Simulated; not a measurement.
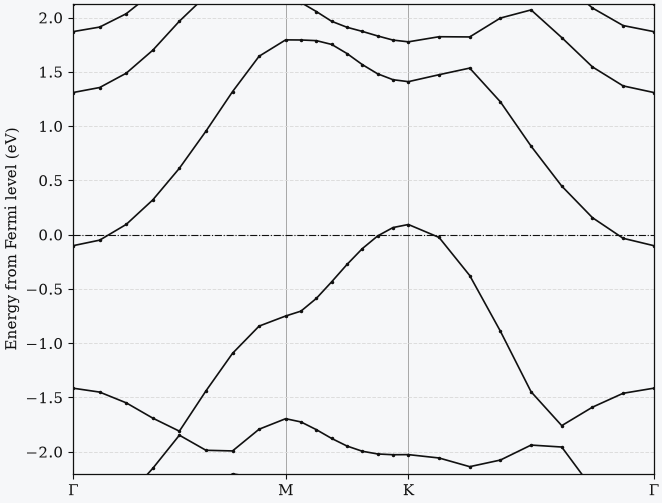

Band structure. Energies are counted from the Fermi level.

The input:

```
crystal:
  lattice:
    - [4.0248607947, 0.0, 0.0]
    - [-2.0124303973, 3.4856316949, 0.0]
    - [0.0, 0.0, 28.0]
  atoms:
    - { symbol: La, position: [0.3333333333, 0.6666666667, 0.4985512557] }
    - { symbol: "N", position: [0.6666666667, 0.3333333333, 0.5014487443] }
  periodic: [true, true, false]
basis:
  ecutwfc: 420
kpoints:
  mp_grid: { grid: [12, 12, 1] }
  band_path:
    path:
      - [0, 0, 0]
      - [0.5, 0, 0]
      - [0.3333333333333, 0.3333333333333, 0]
      - [0, 0, 0]
    npoints: 8
hamiltonian:
  xc: pbe
  dispersion: d3bj
scf:
  occupations: { method: gaussian, width: 0.1 }
output:
  forces: true
  stress: true
  eigenvalues: true
  write_density: true
  write_potential: true
  elf: true
  volumetric_format: npy
efield:
  axis: 3
  amplitude: 0.1
```

Run as:
```bash
dft run input.yaml --threads 2 --pin off --max-ram 4096MiB --backend cpu --events-out ev --progress --plain --runs-dir out
```

Is there a gap at the Fermi level?

A metal: bands cross the Fermi level along this path.

Which levels at Γ lie nearest to the Fermi level?

At Γ the nearest levels lie 0.10 eV below and 1.31 eV above the Fermi level.

On which lines of the path do bands cross the Fermi level?

Bands cross the Fermi level on every line of the path.

Cost: the PBE+D3(BJ) single point behind this (2 atoms in its input) took 11 s of wall time on 2 threads of Arm Neoverse V2, with a peak memory of 0.53 GiB. The host was shared, so the time is rough. The program was a development build.
